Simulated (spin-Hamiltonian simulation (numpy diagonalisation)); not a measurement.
# Rh²⁺: resonance fields against angle

Each point is a computed resonance of Rh²⁺ at 9.5 GHz for one direction of the field in the zx plane; larger points absorb more strongly. Spin S = 1/2; g⊥ = 2.2238 and g∥ = 1.9685; A⊥(¹⁰³Rh) = −29.0 MHz and A∥(¹⁰³Rh) = −43.5 MHz.

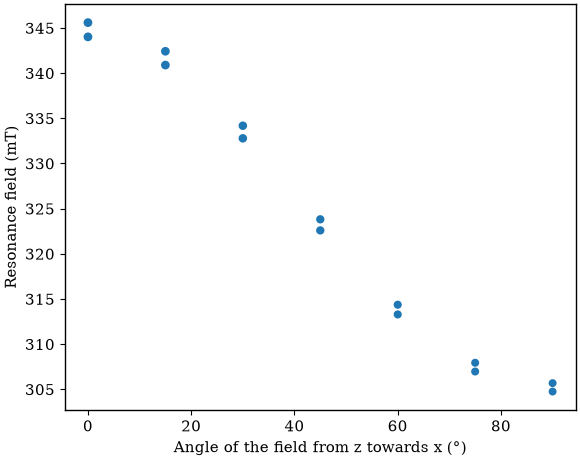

The ¹⁰³Rh nucleus, with spin 1/2, splits the resonance into two. With the field along z the lines run from 344.0 to 345.6 mT, so |A| = g μ_B ΔB/h = 43.5 MHz for a mean step of 1.58 mT. With the field along x the lines run from 304.8 to 305.7 mT, so |A| = g μ_B ΔB/h = 29.0 MHz for a mean step of 0.93 mT.
